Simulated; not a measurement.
**MoSeS monolayer, Janus: phonon inputs changed**

Aim: a phonon run on MoSeS monolayer, Janus at the usual settings, then tests of other inputs against it.

Program: an electronic-structure code. Level of theory: DFT PBEsol, scalar-relativistic, plane waves, PAW. Results are calculated unless marked as measured.

## Step 1: Starting point

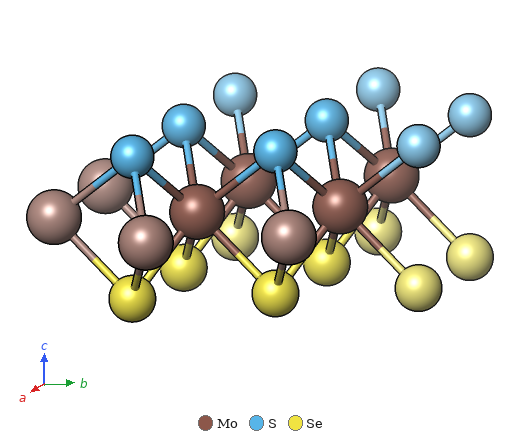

The starting structure, seen slightly off an axis (molybdenum brown, sulfur blue, selenium yellow). 2×2×1 cells are drawn. Some periodic images of atoms are drawn too.

The cell holds 3 atoms: 1 Mo, 1 S and 1 Se. Cell: a = 3.203 Å, b = 3.203 Å, c = 30.400 Å, α = 90.0°, β = 90.0°, γ = 120.0°. Vacuum lies along c.

## Step 2: Linear response at the zone centre

The cell comes from relaxations at this level that are not shown. The zone centre comes first: it holds the modes that light can see, as far as symmetry allows. The response to a homogeneous field gives the Born charges and the dielectric tensor, and its change with displacement the Raman tensors.

The input, input.yaml:

```yaml
crystal:
  lattice:
    - [3.2031138274, 0.0, 0.0]
    - [-1.6015569137, 2.7739779458, 0.0]
    - [0.0, 0.0, 30.4]
  atoms:
    - { symbol: Mo, position: [0.3333333333, 0.6666666667, 0.3297471743] }
    - { symbol: S, position: [0.6666666667, 0.3333333333, 0.3798935464] }
    - { symbol: Se, position: [0.6666666667, 0.3333333333, 0.2739119109] }
  periodic: [true, true, false]
kpoints:
  mp_grid: { grid: [12, 12, 1] }
hamiltonian:
  xc: pbesol
scf:
  occupations: { method: fixed }
output:
  eigenvalues: true
phonons:
  method: dfpt
  dielectric: true
  raman: true
```

Command:

```console
> dft run input.yaml --threads 8 --pin off --max-ram 14336MiB --backend cpu --events-out ev --progress --plain --runs-dir out
```

Numbers of over 12 decimals in the logs are rounded to 6 here.

The program printed:

```text
Warning: phonons.dielectric: true without phonons.rigid_motions: the static dielectric tensor ε⁰ will be withheld (ε∞, Z* and the rows of modes are given); for a crystal or a slab, whose only rigid motions are the translations, set phonons.rigid_motions: translations
Engine: dft, aarch64-unknown-linux-gnu
Pseudopotentials: kind: paw
Pseudopotential: Mo, paw, valence charge 14, recommended cutoff 420 eV (normal), Mo.paw
Pseudopotential: S, paw, valence charge 6, recommended cutoff 420 eV (normal), S.paw
Pseudopotential: Se, paw, valence charge 16, recommended cutoff 420 eV (normal), Se.paw
Functional definition: PBEsol
  exchange = pbesol_x
  correlation = pbesol_c
Crystal: 3 atoms, lattice volume = 270.115 Å³
Basis set: ecut = 420 eV, 5333 PW (Γ), exchange–correlation on 48×48×432 points (8 copies of the dense FFT grid, shifted against one another)
Bands: 22, of which v1, the nominal top of the filled ones, is band 18 counted from 1 (17 counted from 0)
Symmetry: 6 space group operations
k-points: 43 of 144 (irreducible under 2 space group operations, time reversal used)
Non-local potential: Mo, projectors of the file, l = 0: 3, l = 1: 2, l = 2: 2, l = 3: 1
Non-local potential: S, projectors of the file, l = 0: 2, l = 1: 2, l = 2: 2
Non-local potential: Se, projectors of the file, l = 0: 2, l = 1: 2, l = 2: 3, l = 3: 1
PAW form: soft (Blöchl's): semilocal exchange-correlation on the pseudo side does not see the compensation charge
PAW frozen core: Mo, regenerated for the run's functional, and the local potential with it (the file was generated under x = pbe(κ = 0.804, μ = 0.219515), c = pbe(β = 0.066725))
PAW frozen core: S, regenerated for the run's functional, and the local potential with it (the file was generated under x = pbe(κ = 0.804, μ = 0.219515), c = pbe(β = 0.066725))
PAW frozen core: Se, regenerated for the run's functional, and the local potential with it (the file was generated under x = pbe(κ = 0.804, μ = 0.219515), c = pbe(β = 0.066725))
PAW one-centre angular grid: Mo, 590 points (default); XC on 64 Gauss nodes
PAW one-centre angular grid: S, 110 points (default); XC on 64 Gauss nodes
PAW one-centre angular grid: Se, 590 points (default); XC on 64 Gauss nodes
Initial density: superposition of atomic densities (neutral atoms: chi_scale 0, normalization atom), corrected by the library's trained network
Initial wavefunctions: pseudopotential atomic-orbital guess
Functional: x = pbesol(κ = 0.804, μ = 0.123457), c = pbesol(β = 0.046)
SCF iter   1: F=—  HF=-11209.056957 eV  |F-HF|=—  |Δ(HF+E_count)|=         —  Δρ=3.72e-3  dr2=2.39e-1  ethr=1.77e-3  ⟨swp⟩=7.7  Hψ=5455  notcnv=0  defer=78
preconditioner: auto → Resta (q_TF=auto, 1.950 Å⁻¹)  ε∞=2.4  [insulator: Δε(μ)=1.696 eV  Ē_g=8.010 eV  n_scr=18 (ndim 8)  ℏωp=9.6 eV  f_vac=0.768  ε∞_Penn≈2.4  vacuum switching on, ρ_ref=4.7e-3 e/Å³]
SCF iter   2: F=—  HF=-11209.094206 eV  |F-HF|=—  |Δ(HF+E_count)|=   3.72e-2  Δρ=4.45e-3  dr2=6.23e-1  ethr=6.64e-4  ⟨swp⟩=4.2  Hψ=1931  notcnv=0  defer=86  recentre
SCF iter   3: F=—  HF=-11209.040798 eV  |F-HF|=—  |Δ(HF+E_count)|=   5.34e-2  Δρ=1.71e-3  dr2=8.78e-3  ethr=6.64e-4  ⟨swp⟩=3.7  Hψ=1404  notcnv=0  defer=84
SCF iter   4: F=—  HF=-11209.043749 eV  |F-HF|=—  |Δ(HF+E_count)|=   2.95e-3  Δρ=8.64e-4  dr2=4.21e-3  ethr=2.44e-5  ⟨swp⟩=3.7  Hψ=2275  notcnv=0  defer=86
SCF iter   5: F=—  HF=-11209.043512 eV  |F-HF|=—  |Δ(HF+E_count)|=   2.37e-4  Δρ=2.49e-4  dr2=3.77e-4  ethr=1.17e-5  ⟨swp⟩=3.0  Hψ=1457  notcnv=0  defer=86
SCF iter   6: F=—  HF=-11209.043495 eV  |F-HF|=—  |Δ(HF+E_count)|=   1.74e-5  Δρ=1.14e-4  dr2=1.23e-4  ethr=1.05e-6  ⟨swp⟩=3.4  Hψ=2178  notcnv=0  defer=86
SCF iter   7: F=—  HF=-11209.043502 eV  |F-HF|=—  |Δ(HF+E_count)|=   6.84e-6  Δρ=4.15e-5  dr2=2.24e-5  ethr=3.42e-7  ⟨swp⟩=1.7  Hψ=1154  notcnv=0  defer=86
SCF iter   8: F=—  HF=-11209.043502 eV  |F-HF|=—  |Δ(HF+E_count)|=   1.16e-7  Δρ=7.44e-6  dr2=2.51e-7  ethr=6.23e-8  ⟨swp⟩=3.0  Hψ=1546  notcnv=0  defer=79
SCF iter   9: F=—  HF=-11209.043493 eV  |F-HF|=—  |Δ(HF+E_count)|=   8.90e-6  Δρ=1.79e-6  dr2=1.02e-8  ethr=6.97e-10  ⟨swp⟩=3.6  Hψ=2120  notcnv=0  defer=75
SCF iter  10: F=—  HF=-11209.043493 eV  |F-HF|=—  |Δ(HF+E_count)|=   2.22e-8  Δρ=1.43e-6  dr2=5.25e-9  ethr=2.83e-11  ⟨swp⟩=4.0  Hψ=2475  notcnv=0  defer=74
[...]
SCF iter  12: F=—  HF=-11209.043493 eV  |F-HF|=—  |Δ(HF+E_count)|=  1.56e-10  Δρ=1.78e-7  dr2=2.49e-10  ethr=3.50e-12  ⟨swp⟩=4.0  Hψ=2207  notcnv=0  defer=73
SCF iter  13: F=-11209.043493 eV  HF=-11209.043493 eV  |F-HF|=4.91e-11  |Δ(HF+E_count)|=  1.13e-10  Δρ=6.94e-8  dr2=3.37e-11  ethr=1.00e-12  ⟨swp⟩=18.4  Hψ=8903  notcnv=0
SCF 1 converged in 13 iterations: F = -11209.043493 eV  dr2 = 3.37e-11
  greatest PAW one-centre occupation: 1.000 electrons in one spin orbital (limit 2), on the Se atom at site 2 (counted from 0), in its partial waves of l = 2
DFPT response loops at Γ: preconditioner auto → none (the input reference at scf.mixing.eps_inf says where Resta's filter doesn't serve); β = 0.50; Broyden in place of MSR1
── the response to a field inside a basis, on 18×18×2 k-points: an SCF that follows is theirs, and a resumed run solves both again ──
Bands: 19, of which v1, the nominal top of the filled ones, is band 18 counted from 1 (17 counted from 0)
k-points: 171
Initial density: handed on by an earlier stage of this run
Initial wavefunctions: pseudopotential atomic-orbital guess (no wavefunctions were taken with the density)
Eigensolver: Dense (171 Hₖ)
SCF iter   1: F=—  HF=-11209.034075 eV  |F-HF|=—  |Δ(HF+E_count)|=         —  Δρ=8.73e-5  dr2=4.29e-6  ethr=1.00e-1
preconditioner: auto → Resta (q_TF=auto, 1.950 Å⁻¹)  ε∞=2.8  [insulator: Δε(μ)=1.730 eV  Ē_g=7.087 eV  n_scr=18 (ndim 8)  ℏωp=9.6 eV  f_vac=0.769  ε∞_Penn≈2.8  vacuum switching on, ρ_ref=3.6e-3 e/Å³]
SCF iter   2: F=—  HF=-11209.034077 eV  |F-HF|=—  |Δ(HF+E_count)|=   2.43e-6  Δρ=4.55e-5  dr2=1.24e-6  ethr=1.19e-8
SCF iter   3: F=—  HF=-11209.034078 eV  |F-HF|=—  |Δ(HF+E_count)|=   1.10e-6  Δρ=7.83e-6  dr2=5.60e-7  ethr=3.43e-9
SCF iter   4: F=—  HF=-11209.034078 eV  |F-HF|=—  |Δ(HF+E_count)|=   4.85e-8  Δρ=3.47e-6  dr2=1.39e-7  ethr=1.56e-9
SCF iter   5: F=—  HF=-11209.034078 eV  |F-HF|=—  |Δ(HF+E_count)|=   7.26e-9  Δρ=1.35e-6  dr2=8.46e-9  ethr=3.87e-10
SCF iter   6: F=—  HF=-11209.034078 eV  |F-HF|=—  |Δ(HF+E_count)|=  7.84e-10  Δρ=6.18e-7  dr2=3.15e-9  ethr=2.35e-11
SCF iter   7: F=—  HF=-11209.034078 eV  |F-HF|=—  |Δ(HF+E_count)|=  4.09e-10  Δρ=1.78e-7  dr2=2.03e-10  ethr=8.76e-12
SCF iter   8: F=-11209.034078 eV  HF=-11209.034078 eV  |F-HF|=6.00e-11  |Δ(HF+E_count)|=  1.40e-10  Δρ=3.69e-8  dr2=9.55e-12  ethr=1.00e-12
SCF 1 converged in 8 iterations: F = -11209.034078 eV  dr2 = 9.55e-12
DFPT response loops at Γ: mixed as the last ones told, above
DFPT response loops at Γ: mixed as the last ones told, above
SCF converged after 13 iterations
Free energy (F): -11209.043493 eV
Harris-Foulkes:  -11209.043493 eV  (|F-HF|=4.91e-11)
Internal energy: -11209.043493 eV  (E = F + TS)
E sigma→0 (E₀):  -11209.043493 eV
Fermi energy:    -5.682146 eV
--- Per-component energies (eV) ---
  E_band       = -1098.558278
  E_kinetic    = 668.450004
  E_local      = -84177.346545  (includes V_loc(G=0)·N_el)
  E_nonlocal   = -419.343679
  E_hartree    = 41588.626217
  E_xc         = -382.933164
  E_vxc        = -415.311304  (∫ρ·V_xc dr)
  E_paw        = -5595.793233  (= ΣΔE_a)
  E_vpaw       = 67.742208  (= ΣTr[D̂ρ^β])
  E_aug_tail   = -0.000565  (compensation charges beyond the density's cutoff)
  E_ewald      = 37108.017773
  E_core_change = 1.279699  (= ΣΔE_core)
  E_smearing   = -0.000000  (= −TS)
  E_closure    = 0.000000  (closes the sum)
  Σ components = -11209.043493   (vs F -11209.043493, Δ=0.00e0)
--- Band table (eV; the first three rows and the last of 43) ---
  k-point 0: bands = [... 14 lower, -7.6711, -6.8369, -6.8369, -5.7532, -2.7257, -2.7257, -2.3628, -2.3628]
  k-point 1: bands = [... 14 lower, -7.8789, -6.9792, -6.7582, -5.7779, -2.9216, -2.7841, -2.6289, -2.4364]
  k-point 2: bands = [... 14 lower, -7.9097, -7.2190, -6.8088, -5.9641, -3.4824, -3.0085, -2.8856, -2.1374]
  k-point 42: bands = [... 14 lower, -8.9254, -8.5901, -7.3182, -6.1172, -3.6223, -2.9378, -2.6460, -1.1522]
--- Phonons (Γ-DFPT): 6 representative perturbations + reference, on 43 of 144 k-points (Σ response iterations 30) ---
  k mesh reduced under 2 symmetry operations, with k and −k counted as one. Each operation leaves every solved perturbation unchanged. A smaller set is not considered because the run solves the response to a homogeneous field
  ASR residual: 1.952e-4 → 0.000e0 eV/Å²; symmetrization residual: 1.102e-5 eV/Å²
  ASR residual per site (eV/Å²): 1.95e-4 5.30e-5 4.33e-5
  Γ frequencies (cm⁻¹): 0.00 0.00 0.00 206.99 206.99 291.04 354.72 354.72 442.06
  ε∞ (high-frequency dielectric tensor):
        4.045685     0.000000     0.000000
        0.000000     4.045685     0.000000
        0.000000     0.000000     1.175629
  α∞ (the layer's polarisability for a field applied outside it; Å, Gaussian; ε∞ is over the cell's 30.400 Å):
        7.367984     0.000000     0.000000
        0.000000     7.367984     0.000000
        0.000000     0.000000     0.424874
  ε⁰ (static dielectric tensor): not given — the deck does not say what the cell's rigid motions are, and on a molecule in a box or a wire the rigid rotations would enter the sum over the modes at Γ. For a crystal or a slab, whose only rigid motions are the translations, set phonons.rigid_motions: translations.
  Born effective charges Z* (e; rows j = field, columns β = displacement):
    site 0:
        -1.52417   -0.00000    0.00000
         0.00000   -1.52417    0.00000
         0.00000    0.00000   -0.08890
    site 1:
         0.50173   -0.00000    0.00000
         0.00000    0.50173    0.00000
        -0.00000   -0.00000    0.03900
    site 2:
         1.02244    0.00000    0.00000
         0.00000    1.02244   -0.00000
        -0.00000    0.00000    0.04991
  Z* charge neutrality: 1.288e-3 e pre-enforcement
  solved inside a basis spanned on kpoints, on 18×18×2 k-points transformed towards the longest dipole: ε∞ is read to err by 1.6e-2, Z* by 1.7e-2 e (field_mesh: kpoints solves on kpoints); Z* is corrected for what the basis lacks
  Raman tensors (in the event stream and the table raman_tensors.tsv): an entry may err by 1.3e-1 Å², one of the second-order susceptibility by 3.5e-2 pm/V (basis, points and sum rule); their sum over the sites missed zero by 2.212e-4 Å² ahead of its enforcement
  optical modes at Γ without the LO–TO term, one row a degenerate level:
      ω (cm⁻¹)  modes    IR ((D/Å)²/amu)  static Raman (Å⁴/amu)  depolarisation
        206.99      2             0.4719                 2.4995           0.750
        291.04      1             0.0007               244.8872           0.113
        354.72      2             1.6184               212.4487           0.750
        442.06      1             0.0031                36.8467           0.145
```

It took 6.7 min on 8 threads of Arm Neoverse V1, shared host; peak memory 3.8 GiB; 50 min of CPU time.

Reading the cycles: dr2 is the Hartree energy of the density residual (eV), the measure of convergence; HF is the Harris–Foulkes estimate of the energy, which meets the free energy F at convergence.

This step gave:

| Item | Value |
| --- | --- |
| gap on the k-mesh | 1.701 eV |
| sum-rule residual before enforcement | 1.95e-4 eV/Å² |
| miss of the charge sum rule | 0.001288 e |
| estimated error of the dielectric tensor | 0.01558 |
| estimated error of the Born charges | 0.01720 e |
| point group | 3m |
| area per atom | 2.962 Å² |
| highest optical mode at the zone centre (no LO-TO term) | 442.1 cm⁻¹ |
| lowest optical zone-centre mode | 207.0 cm⁻¹ |
| largest Born charge (third of the trace) | -1.046 e |

Without the LO-TO term. Patterns of degenerate modes are one choice out of their space. The modes at Γ (shares of kinetic energy by element, %):

| mode | frequency (cm⁻¹) | symmetry | Mo % | S % | Se % |
| --- | --- | --- | --- | --- | --- |
| 1 | 0.0 | acoustic | 46 | 15 | 38 |
| 2 | 0.0 | acoustic | 46 | 15 | 38 |
| 3 | 0.0 | acoustic | 46 | 15 | 38 |
| 4 | 207.0 | E | 15 | 27 | 58 |
| 5 | 207.0 | E | 15 | 27 | 58 |
| 6 | 291.0 | A1 | 20 | 20 | 60 |
| 7 | 354.7 | E | 39 | 57 | 4 |
| 8 | 354.7 | E | 39 | 57 | 4 |
| 9 | 442.1 | A1 | 34 | 65 | 2 |

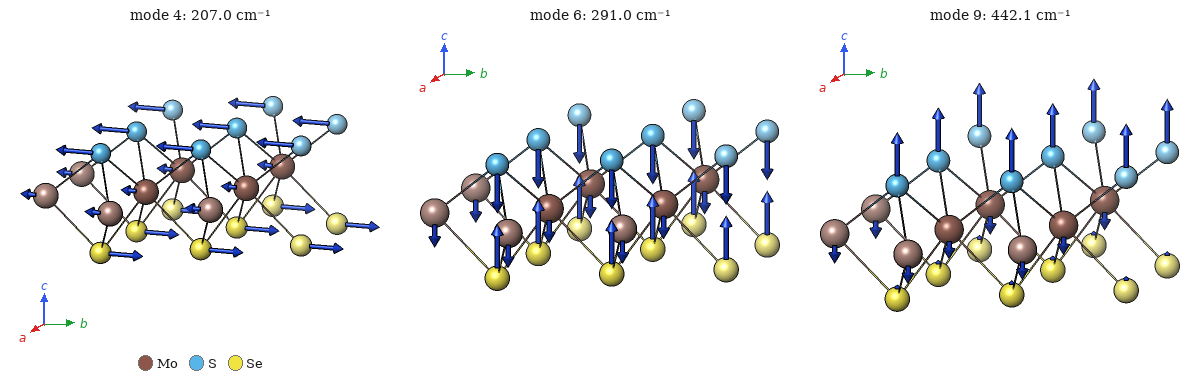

Displacement patterns of modes 4, 6 and 9 at Γ; arrows are exaggerated. 2×2×1 cells are drawn. Some periodic images of atoms are drawn too.

Before it was imposed, the acoustic sum rule was missed by 2.0e-4 eV/Å² and the charge sum rule by 0.0013 e. Small misses are needed for a sound result but don't prove that mesh and cutoff are converged. The lowest optical mode is real, 207 cm⁻¹.

## Step 3: The dispersion

Stability and thermal properties need the whole zone. Linear response on a 6×6×1 q mesh gives force constants as far as a supercell of that size would, and the tensors from the zone-centre run are typed in so that the long-range dipole term is interpolated apart.

input.yaml, the sections that differ from step 2:

```yaml
phonons:
  method: dfpt
  qmesh: [6, 6, 1]
  temperatures: { t_max: 1000, t_step: 50 }
  qpath:
    path:
      - [0.0, 0.0, 0.0]
      - [0.5, 0.0, 0.0]
      - [0.33333333, 0.33333333, 0.0]
      - [0.0, 0.0, 0.0]
    npoints: 10
  isolated: true
  non_analytic_term:
    high_frequency_dielectric_tensor: [[4.0457, 0.0, 0.0], [0.0, 4.0457, 0.0], [0.0, 0.0, 1.1756]]
    born_effective_charges:
      - { species: Mo, tensor: [[-1.5242, 0.0, 0.0], [0.0, -1.5242, 0.0], [0.0, 0.0, -0.0889]] }
      - { species: S, tensor: [[0.5017, 0.0, 0.0], [0.0, 0.5017, 0.0], [0.0, 0.0, 0.039]] }
      - { species: Se, tensor: [[1.0224, 0.0, 0.0], [0.0, 1.0224, 0.0], [0.0, 0.0, 0.0499]] }
    source: "zone-centre run at this cell"
# crystal, kpoints, hamiltonian, scf, output: as in step 2
```

The program printed:

```text
Warning: phonons: the dynamical matrix that this run interpolates holds no multipole term above the dipole-dipole one, and a site of this crystal is no centre of inversion, so its interpolated transverse optical and acoustic branches and sound speeds can stay off near Gamma, and the density of states and the thermodynamics with them. What a run solves at a wave vector of phonons.qpoints, Gamma apart, where the deck admits one, is free of this, and under fd what a larger phonons.supercell samples
[...]
Crystal: 3 atoms, lattice volume = 270.115 Å³
Basis set: ecut = 420 eV, 5333 PW (Γ), exchange–correlation on 48×48×432 points (8 copies of the dense FFT grid, shifted against one another)
Bands: 22, of which v1, the nominal top of the filled ones, is band 18 counted from 1 (17 counted from 0)
Symmetry: 6 space group operations
k-points: 19 of 144 (time reversal used)
[...]
SCF iter   1: F=—  HF=-11209.056956 eV  |F-HF|=—  |Δ(HF+E_count)|=         —  Δρ=3.72e-3  dr2=2.39e-1  ethr=1.77e-3  ⟨swp⟩=7.6  Hψ=2386  notcnv=0  defer=36
[...]
SCF iter  14: F=-11209.043493 eV  HF=-11209.043493 eV  |F-HF|=4.91e-11  |Δ(HF+E_count)|=  7.28e-11  Δρ=3.10e-8  dr2=8.67e-12  ethr=1.00e-12  ⟨swp⟩=17.9  Hψ=3701  notcnv=0
SCF 1 converged in 14 iterations: F = -11209.043493 eV  dr2 = 8.67e-12
[...]
NSCF: frozen V_eff on 19 k-points
[...]
DFPT response loops at q = (0, 0, 0) (fractional): preconditioner auto → none (the input reference at scf.mixing.eps_inf says where Resta's filter doesn't serve); β = 0.50; Broyden in place of MSR1
[...]
SCF converged after 14 iterations
Free energy (F): -11209.043493 eV
[...]
Internal energy: -11209.043493 eV  (E = F + TS)
E sigma→0 (E₀):  -11209.043493 eV
Fermi energy:    -5.682143 eV
[...]
--- Band table (eV; the first three rows and the last of 19) ---
  k-point 0: bands = [... 14 lower, -7.6711, -6.8369, -6.8369, -5.7532, -2.7257, -2.7257, -2.3628, -2.3628]
  k-point 1: bands = [... 14 lower, -7.8789, -6.9792, -6.7582, -5.7779, -2.9216, -2.7841, -2.6289, -2.4364]
  k-point 2: bands = [... 14 lower, -7.9097, -7.2190, -6.8088, -5.9641, -3.4824, -3.0085, -2.8856, -2.1374]
  k-point 18: bands = [... 14 lower, -9.1591, -8.6497, -7.8152, -5.6821, -3.9810, -2.8377, -2.1957, -0.8109]
--- Phonons (Γ-DFPT): 6 representative perturbations + reference (Σ response iterations 27) ---
  ASR residual: 9.999e-5 → 0.000e0 eV/Å²; symmetrization residual: 7.311e-6 eV/Å²
  ASR residual per site (eV/Å²): 1.00e-4 6.48e-5 1.71e-5
  Γ frequencies (cm⁻¹): 0.00 0.00 0.00 206.99 206.99 291.04 354.72 354.72 442.06
--- Phonons (arbitrary-q DFPT): 7 irreducible q on the 6×6×1 mesh ---
  q = [0.0000, 0.0000, 0.0000] (star 1, of the zone-centre solve; hermiticity 5.02e-7, symmetrization 1.32e-13): -0.00 0.00 0.00 206.99 206.99 291.04 354.72 354.72 442.06
  q = [0.0000, 0.1667, 0.0000] (star 6, 9 solved perturbations on 78 of 144 k-point pairs; hermiticity 5.16e-7, symmetrization 3.51e-10): 39.72 68.11 108.01 213.82 228.44 282.36 353.12 359.06 423.32
[...]
q = [0.1667, 0.1667, 0.0000] (star 6, 6 solved perturbations in 666 linear systems a pass and spin channel, the states on 144 of 144 k-point pairs; hermiticity 3.41e-7, symmetrization 3.71e-10): 89.25 116.54 152.30 227.66 244.05 273.19 350.16 359.48 397.29
[...]
sum rule: each row above includes the acoustic sum rule's correction from the zone centre's row sums; it moved no ω² by more than (0.74 cm⁻¹)²
  mesh force constants: q→R imaginary residual 8.04e-19; ASR residual 9.999e-5 → 0.000e0 eV/Å²; symmetrization residual 1.066e-14 eV/Å²
  interpolated dispersion: 31 rows × 9 modes
  density of states and harmonic sums: on the 24×24×1 q-mesh, interpolated from the force constants of a 6×6×1 supercell (with the dipole–dipole term of supplied tensors)
  largest difference from the sums on the solved wave vectors: F 2.70e-2 eV, S 3.38e-5 and C_V 6.73e-6 eV/K
  zero-point energy: 0.137929 eV/cell   skipped modes (ω ≤ 0): 3   left out of the sums: 5.79e-4 of the cell's modes: C_V's classical limit lies that fraction below 3 k_B per atom; for a crystal, a wire or a layer, F and S can be off by more, and a phonons.interpolated_qmesh denser along its periods is the remedy for the sampling
```

Elapsed: 7.1 min, on 8 threads; peak memory 2.3 GiB; 54 min of CPU time.

Numbers from this step:

| Property | Result |
| --- | --- |
| sum-rule residual before enforcement | 1.00e-4 eV/Å² |
| lowest frequency on the path | 0 cm⁻¹ |
| highest frequency on the path or at a solved wavevector | 442.1 cm⁻¹ |
| mean frequency | 247.3 cm⁻¹ |
| lowest mode on the q mesh (acoustic modes at Γ apart) | 39.72 cm⁻¹ |
| zero-point energy per atom | 45.98 meV |
| heat capacity at 300 K | 21.88 J/(mol atoms K) |
| vibrational entropy at 300 K | 25.35 J/(mol atoms K) |
| edges of the widest gap between branches, on path and mesh | 291, 342.1 cm⁻¹ |

Frequencies (cm⁻¹) solved at each irreducible wavevector; negative means imaginary. Frequencies by wavevector, by row:

| q in reciprocal lattice units | star | mode 1 | mode 2 | mode 3 | mode 4 | mode 5 | mode 6 | mode 7 | mode 8 | mode 9 |
| --- | --- | --- | --- | --- | --- | --- | --- | --- | --- | --- |
| 0 0 0 | 1 | 0 | 0 | 0 | 207 | 207 | 291 | 354.7 | 354.7 | 442.1 |
| 0 0.1667 0 | 6 | 39.7 | 68.1 | 108 | 213.8 | 228.4 | 282.4 | 353.1 | 359.1 | 423.3 |
| 0 0.3333 0 | 6 | 109.6 | 111.8 | 172 | 226.3 | 246.5 | 277 | 346.2 | 358.1 | 391.7 |
| 0 -0.5 0 | 3 | 124.6 | 146.8 | 183.2 | 232.3 | 246.4 | 281.2 | 342.1 | 354.1 | 381.6 |
| 0.1667 0.1667 0 | 6 | 89.2 | 116.5 | 152.3 | 227.7 | 244.1 | 273.2 | 350.2 | 359.5 | 397.3 |
| 0.1667 0.3333 0 | 12 | 135.4 | 146.5 | 171.6 | 237.8 | 251.5 | 273.2 | 349.1 | 355.4 | 374.5 |
| 0.3333 0.3333 0 | 2 | 148.7 | 150 | 178 | 238.7 | 256.4 | 273.5 | 354.2 | 357 | 358.6 |

Symmetry leaves 7 wavevectors to solve. The lowest mode among them, the acoustic zeros apart, lies at q = (0, 0.167, 0) and is real, 39.7 cm⁻¹.

[end of part 1 of 2]

[Logs are printed without paths, hosts, clocks, repeated set-up lines and the standing remarks that a program may print on its own settings, such as how far it seeks lower states.]

[Hosts, paths, dates, database ids (printed as entryN), source tags and the programs' standing remarks are cut or masked in the printed files.]
